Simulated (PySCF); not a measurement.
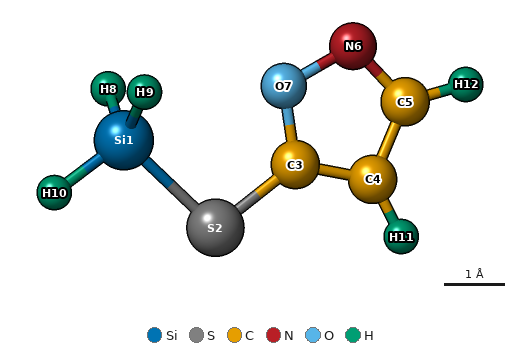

**Figure 1.** The input geometry (ball-and-stick view, seen at a tilt; atoms are numbered from 1 in the order of the input).

# Run report: C$_{3}$H$_{5}$NOSSi, NMR shielding calculation

C$_{3}$H$_{5}$NOSSi, SMILES [SiH3]Sc1ccno1, computed with GIAO PBE0/pcSseg-1 NMR shielding, non-relativistic, IEF-PCM acetonitrile (PySCF 2.14.0).

The geometry comes from this level: PBE0-D3(BJ)/def2-SVP. It belongs to a series of runs on one base structure; here: solvent acetonitrile. Figures and captions count atoms from 1; the log counts them from 0 in places.

**Input**
```
{"job": {"kind": "nmr", "xc": "PBE0", "basis": "pcSseg-1", "solvent": "acetonitrile", "pop": true}, "charge": 0, "multiplicity": 1}
Si     2.434966    -0.620310    -0.165195
S      1.058190     0.623520    -1.295351
C     -0.394128     0.383674    -0.362376
C     -1.665383     0.867760    -0.508625
C     -2.347842     0.281057     0.588966
N     -1.569233    -0.474105     1.317336
O     -0.338070    -0.407998     0.715754
H      2.008176    -2.045010    -0.180231
H      2.599895    -0.117757     1.224892
H      3.693044    -0.439087    -0.942567
H     -2.045887     1.533456    -1.277140
H     -3.395020     0.388310     0.873276
```

The first line tells a small driver script what to run in PySCF; the rest is the geometry in Å.

Command:
```bash
OMP_NUM_THREADS=1 python <driver script> task.json out
```

**The program's output**
```
coarse grid: 11760 points
cycle   1  E = -934.2678536734  dE =  1.126e+00  |g| = 4.120e-01  |ddm| = 3.459e+00
cycle   2  E = -934.2527011534  dE =  1.515e-02  |g| = 5.024e-01  |ddm| = 6.871e-01
cycle   3  E = -934.3019719383  dE = -4.927e-02  |g| = 8.214e-02  |ddm| = 3.615e-01
cycle   4  E = -934.3031830818  dE = -1.211e-03  |g| = 3.160e-02  |ddm| = 8.295e-02
cycle   5  E = -934.3033953254  dE = -2.122e-04  |g| = 1.082e-02  |ddm| = 3.375e-02
cycle   6  E = -934.3034194810  dE = -2.416e-05  |g| = 3.432e-03  |ddm| = 1.052e-02
cycle   7  E = -934.3034220529  dE = -2.572e-06  |g| = 5.633e-04  |ddm| = 3.313e-03
final grid: 106360 points
cycle   8  E = -934.3551422817  dE = -1.253e-05  |g| = 1.068e-02  |ddm| = 2.590e-02
cycle   9  E = -934.3551084690  dE =  3.381e-05  |g| = 1.740e-02  |ddm| = 1.755e-02
cycle  10  E = -934.3551630962  dE = -5.463e-05  |g| = 1.764e-03  |ddm| = 1.055e-02
cycle  11  E = -934.3551637651  dE = -6.690e-07  |g| = 1.877e-04  |ddm| = 1.681e-03
cycle  12  E = -934.3551637710  dE = -5.881e-09  |g| = 1.073e-04  |ddm| = 2.382e-04
cycle  13  E = -934.3551637739  dE = -2.826e-09  |g| = 2.138e-05  |ddm| = 1.030e-04
cycle  14  E = -934.3551637740  dE = -1.137e-10  |g| = 5.776e-06  |ddm| = 2.693e-05
```

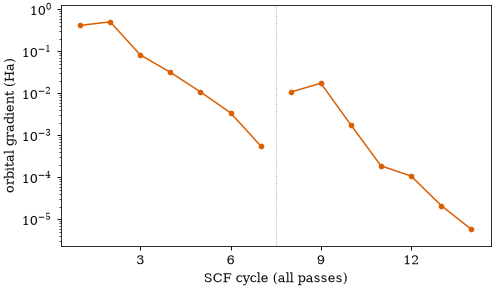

**Figure 2.** Convergence of the self-consistent field: orbital gradient against the SCF cycle. The dotted line marks the change from a coarse to the final integration grid. The first 7 cycles use a coarse grid, the final grid takes over at cycle 8, and the field converges after 14 cycles in all.

```
converged SCF energy = -934.3551637740

GIAO shielding tensors (ppm)
atom      isotropic    diamagn.    paramagn.     s11        s22        s33       span
  0 Si     404.624     877.608    -472.985    360.041    407.090    446.740     86.700
  1 S      603.349    1057.335    -453.985    360.548    579.163    870.337    509.789
  2 C       13.818     261.744    -247.925    -68.691     12.646     97.500    166.192
  3 C       76.843     255.321    -178.478     -0.258     83.366    147.421    147.678
  4 C       26.036     252.405    -226.369    -77.129     29.099    126.138    203.268
  5 N     -141.895     320.433    -462.329   -328.369   -142.198     44.881    373.250
  6 O      -62.330     402.044    -464.373   -166.603   -120.101     99.714    266.317
  7 H       26.234      27.915      -1.681     22.740     24.266     31.696      8.957
  8 H       26.226      27.913      -1.687     22.727     24.263     31.689      8.962
  9 H       26.542      26.825      -0.284     22.972     24.460     32.192      9.220
 10 H       24.623      31.066      -6.442     21.529     24.189     28.153      6.624
 11 H       22.834      27.974      -5.141     21.206     23.059     24.236      3.030
```

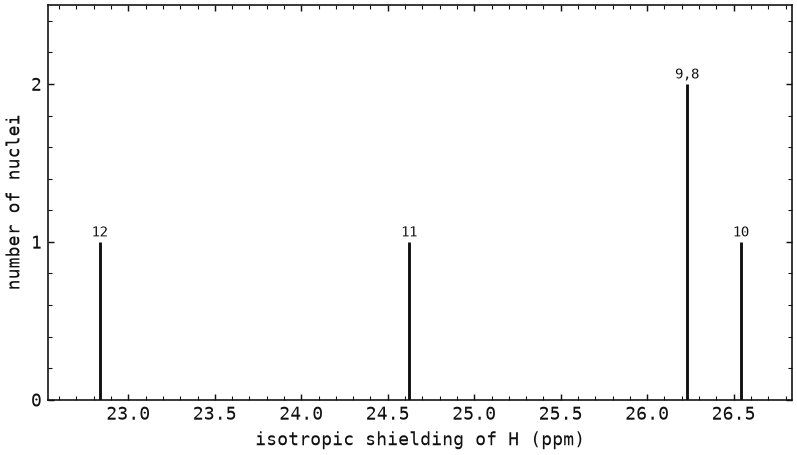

**Figure 3.** Isotropic shieldings of the hydrogen nuclei in this fixed geometry, labelled by atom number; shielding grows to the right, so chemical shift grows to the left. The least shielded is H12 (22.8 ppm), the most shielded H10 (26.5 ppm).

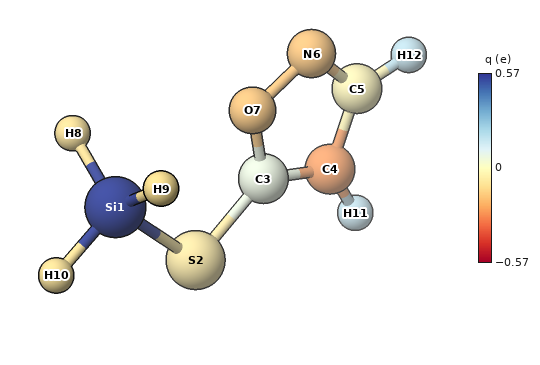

**Figure 4.** IAO charges, as the colour of each atom (ball-and-stick view, seen at a tilt; atoms are numbered from 1 in the order of the input). By element: Si +0.54, S −0.07, C −0.26 to +0.07, N −0.18, O −0.17 and H −0.09 to +0.20 e.

**Summary**

| quantity | value |
| --- | --- |
| outcome | converged |
| total energy | −934.355164 hartree |
| HOMO | −6.96 eV |
| LUMO | −0.66 eV |
| dipole moment | 1.98 D |
| isotropic shielding, Si | 404.6 ppm |
| isotropic shielding, S | 603.3 ppm |
| isotropic shielding, C | 13.8 to 76.8 ppm |
| isotropic shielding, N | −141.9 ppm |
| isotropic shielding, O | −62.3 ppm |
| hardware | 1 CPU thread, shared host |
| wall time | 53 s |
| peak memory | 0.84 GiB |

Hardware: one thread of Intel Xeon at 2.5 GHz. The machine was shared with other jobs.
